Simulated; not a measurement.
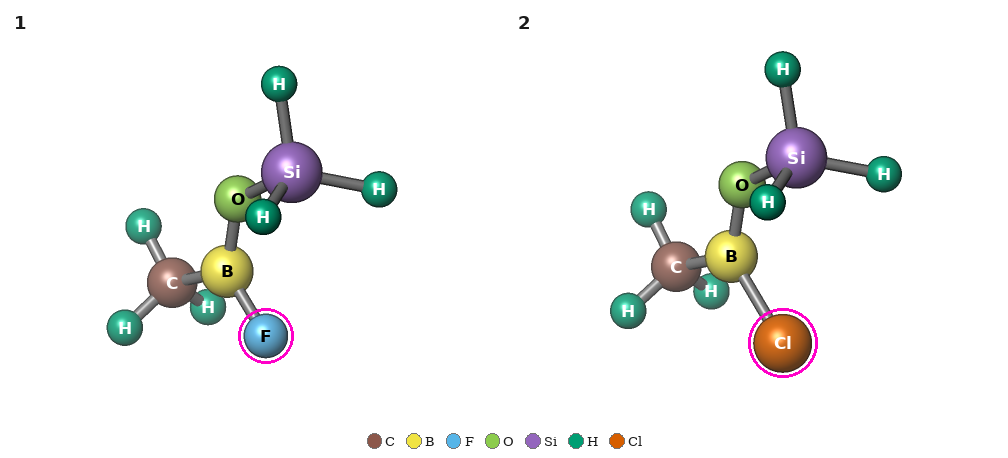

2 molecules with one skeleton, seen from the same side and at one scale; the atom that differs is circled. Charge 0, singlet. Computed geometries: PBE0-D4/def2-TZVP optimisations, one conformation each. Properties computed with an electronic-structure code.

One atom differs, called X below: F in panel 1, Cl in panel 2. Their formulas are CH6BFOSi (`CB(F)O[SiH3]`), CH6BClOSi (`CB(Cl)O[SiH3]`).

Question: In which is the HOMO energy (Kohn–Sham orbital) higher (CAM-B3LYP-D4/def2-TZVPP)?

Answer: In panel 2 (X = Cl).

Question: In which is the length of X–B larger (PBE0-D4/def2-TZVP)?

Answer: In panel 2 (X = Cl).

Give the values. With PBE0-D4/def2-TZVP: length of X–B (Å), angle X–B–O (°). With CAM-B3LYP-D4/def2-TZVPP: HOMO energy (Kohn–Sham orbital) (eV), HOMO–LUMO gap (eV). With ωB97M-V/def2-TZVPP: dipole moment (D).

| quantity | 1 (F) | 2 (Cl) | 2 − 1 |
| --- | --- | --- | --- |
| length of X–B (Å) | 1.342 | 1.791 | +0.449 |
| angle X–B–O (°) | 117.6 | 118.0 | +0.4 |
| HOMO energy (Kohn–Sham orbital) (eV) | −10.73 | −10.26 | +0.47 |
| HOMO–LUMO gap (eV) | 11.75 | 11.26 | −0.49 |
| dipole moment (D) | 0.63 | 0.86 | +0.23 |

Cost: 6 timed runs behind this (inputs of 11 atoms) needed 2.9 to 75 s of wall time each (median 7.4 s), on 4 threads of Arm Neoverse V1 (where recorded). Among them: CAM-B3LYP-D4/def2-TZVPP single point (2 runs), 3.2 to 4.4 s each; PBE0-D4/def2-TZVP relaxation, 75 s. Each time covers all that its run computed. Some hosts were shared with other jobs. The program was a development build.
